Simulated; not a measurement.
# BW2: one candidate of a structure search

Where does this trial cell of BW2 go when cell and atoms are let free?

Method: DFT PBE, scalar-relativistic, plane waves, PAW.

## Step 1: The starting structure

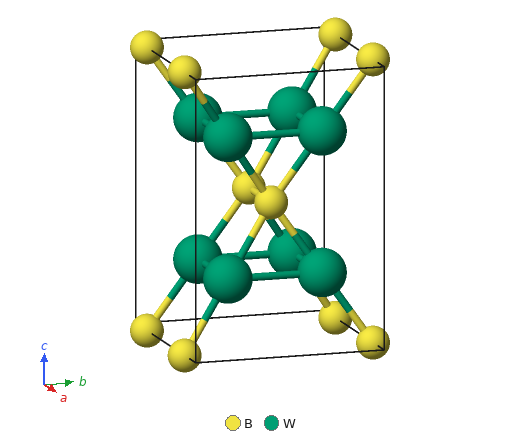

The starting structure, seen slightly off an axis (boron yellow, tungsten teal). Atoms on the faces are drawn again on the opposite ones. The cell drawn here is the conventional one.

Structure file:

```cif
data_structure
_symmetry_space_group_name_H-M 'Immm'
_symmetry_Int_Tables_number 71
_cell_length_a 5.0690
_cell_length_b 5.1286
_cell_length_c 7.5093
_cell_angle_alpha 90.000
_cell_angle_beta 90.000
_cell_angle_gamma 90.000
_cell_volume 195.22
loop_
_atom_site_label
_atom_site_type_symbol
_atom_site_symmetry_multiplicity
_atom_site_Wyckoff_symbol
_atom_site_fract_x
_atom_site_fract_y
_atom_site_fract_z
_atom_site_occupancy
B1 B 4 e 0.81383 0.00000 0.00000 1
W1 W 8 k 0.25000 0.25000 0.75000 1
```

The cell is invented: random cell by space group and Wyckoff sites (Immm, No. 71). Lengths come from tabulated atomic sizes and are only a guess.

## Step 2: The guess as it stands, on a coarse mesh

input.yaml

```yaml
crystal:
  lattice:
    - [-2.53450297, 2.56429357, 3.75463035]
    - [2.53450297, -2.56429357, 3.75463035]
    - [2.53450297, 2.56429357, -3.75463035]
  atoms:
    - { symbol: B, position: [0.0, 0.81382872, 0.81382872] }
    - { symbol: B, position: [0.0, 0.18617128, 0.18617128] }
    - { symbol: W, position: [0.0, 0.0, 0.5] }
    - { symbol: W, position: [0.5, 0.0, 0.0] }
    - { symbol: W, position: [0.0, 0.5, 0.0] }
    - { symbol: W, position: [0.5, 0.5, 0.5] }
basis:
  ecutwfc: 420
kpoints:
  mp_grid: { grid: [6, 6, 6] }
hamiltonian:
  xc: pbe
scf:
  occupations: { method: gaussian, width: 0.1 }
  lower_state_search: "off"
output:
  forces: true
  stress: true
  eigenvalues: true
```

Launch:

```console
> dft run input.yaml --threads 1 --pin off --max-ram 2560MiB --backend cpu --events-out ev --progress --plain --runs-dir out
```

Output, cut to the lines that bear on the results:

```text
[...]
SCF converged after 6 iterations
Free energy (F): -41842.375874 eV
[...]
E sigma→0 (E₀):  -41842.362928 eV
Entropy (-TS):   -0.025892 eV (-4.315 meV/atom)
Fermi energy:    15.191466 eV
[...]
--- Forces (eV/Å), atoms counted from 1 ---
  atom   1  B     -0.38436035     0.00000000     0.00000000
  atom   2  B      0.38436035     0.00000000     0.00000000
  atom   3  W      0.00000000     0.00000000    -0.00000000
  atom   4  W      0.00000000    -0.00000000    -0.00000000
  atom   5  W      0.00000000     0.00000000    -0.00000000
  atom   6  W      0.00000000     0.00000000     0.00000000
[...]
--- Stress (GPa, compression-positive) ---
       12.065462       0.000000       0.000000
        0.000000      10.559369       0.000000
        0.000000       0.000000     -19.394901
  P = ⅓ Tr σ = 1.0766 GPa (10.766 kbar)
--- Band table (eV; the first three rows and the last of 46) ---
[...]
```

Run time: 24 s. Hardware: 1 thread of Intel Xeon at 2.50GHz (Skylake/Cascade Lake), shared host; peak memory 0.44 GiB.

From the probe: pressure 1.1 GPa, largest force 0.38 eV/Å, gap on this mesh none (metal). A guess like this is first relaxed loosely on the coarse mesh.

(Part 1 of 4 ends here.)
